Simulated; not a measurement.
```
CELL_PARAMETERS angstrom
0.00000 -3.57770 -3.57770
0.00000 3.57770 -3.57770
3.57770 0.00000 0.00000
ATOMIC_POSITIONS crystal
Mo 0.00000 0.00000 0.00000
Se 0.50000 0.00000 0.50000
Mo 0.50000 0.50000 0.00000
Se 0.00000 0.50000 0.50000
```

Space group Pm-3m (the run itself found P4/mmm); started from the CsCl (B2) prototype, which need not be the ambient phase; computed pressure about −4 GPa in this cell; the SCF solution may not be the lowest one; Hubbard U of 4.38 eV on Mo d only; the program warned that another magnetic order may lie lower; spin-polarised.

Level of theory: DFT r2SCAN+U, scalar-relativistic, plane waves, PAW.

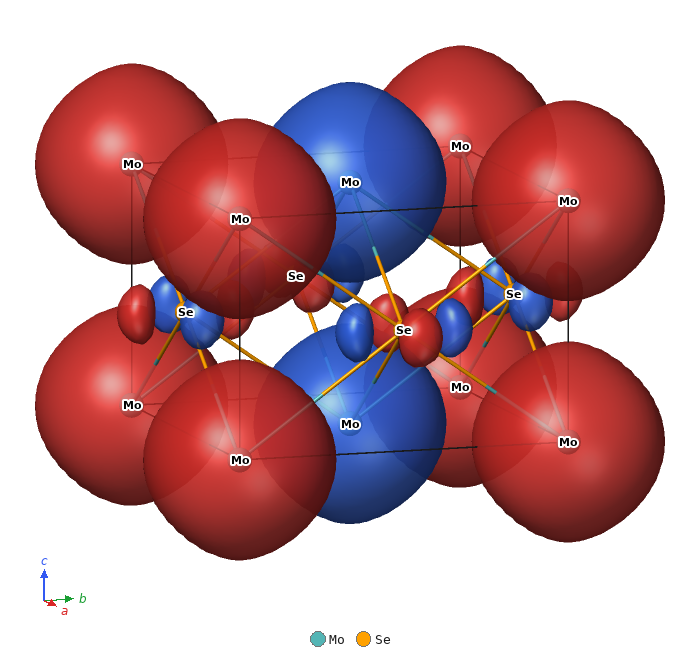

MoSe. Isosurfaces of the spin density (up minus down) at +0.08 (red) and −0.08 e/Å³ (blue), seen slightly off an axis. Sticks mark near contacts.

Core electrons are frozen (PAW), and the valence fields are smoothed inside the atomic spheres.

> Which atoms carry the moments, and with what signs?

The largest spin moments sit on Mo: +3.8 μB and −3.8 μB in one cell of 4 atoms: antiferromagnetic in this solution, which needn't be the ground state, with some nearest magnetic neighbours parallel and some opposed. The cell of the calculation (4 atoms) carries 0.0 μB of net spin moment.

Timing: the r2SCAN+U single point behind this (4 atoms in its input) took 83 s of wall time on one thread of AMD EPYC 7R43 (Zen 3), with a peak memory of 1.4 GiB. Launch command: `dft run input.yaml --threads 1 --pin off --max-ram 2560MiB --backend cpu --events-out ev --progress --plain --runs-dir out`. The host was shared, and the program was a development build.
